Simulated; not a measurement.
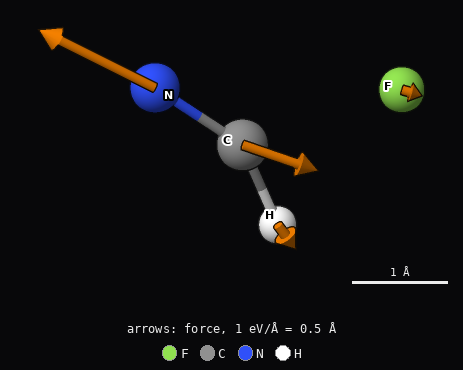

Starting geometry of CHFN (charge −1) (coarse preliminary run) with the computed forces as orange arrows. The picture is a ball-and-stick view, seen at a tilt.

Computed with RKS PBE-D4/def2-SVPD. (force threshold 0.03 eV/Å; at most 250 steps)

What follows when this structure is relaxed?

It isn't relaxed: the largest force vector, on the N atom, is 2.90 eV/Å. The final displacements have little in common with the starting forces (cosine between the two patterns 0.05). The atom that moves furthest after the best rigid fit is the H atom (1.17 Å). Largest moves by element: H 1.17 Å, F 0.97 Å, N 0.72 Å, C 0.46 Å. Among the contacts that change: F–H 2.139 → 1.111 Å, C–F 1.810 → 2.547 Å, C–H 1.077 → 1.436 Å, C–N 1.166 → 1.179 Å. New bonds form: F–H (2.14 → 1.11 Å). Over 18 accepted moves (19 points after the start) the energy falls by 1.248 eV. The largest force component goes from 2.5 to 0.028 eV/Å. The line search rejected the trial step at point 9 of the run, counted from 0. The run took 15 s on 2 threads of Intel Xeon Platinum 8259CL @ 2.50GHz, with other jobs on the host.
